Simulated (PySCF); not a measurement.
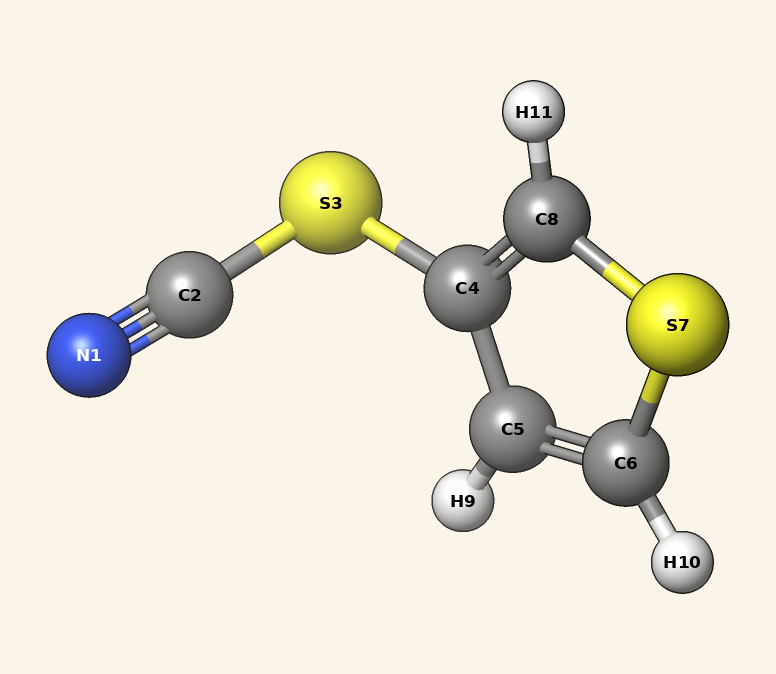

The geometry was computed by an optimisation with PBE0-D3(BJ)/def2-SVP. No frequency run is at hand to confirm it as a minimum. Method: B3LYP/pcJ-1 indirect spin-spin coupling, non-relativistic, gas phase (PySCF 2.14.0). Isotopes: 13C, 1H, 15N, 33S.

Give the spin–spin coupling constants of these pairs, with the number of bonds between them: N1/C2, N1/S3, N1/C4.

```csv
pair,bonds apart,J (Hz)
"N1, C2",1,−10.2
"N1, S3",2,6.1
"N1, C4",3,−0.9
```

The B3LYP/pcJ-1 indirect spin-spin coupling run behind this (11 atoms in its input) took 57 s (wall time) on one thread (processor not recorded).
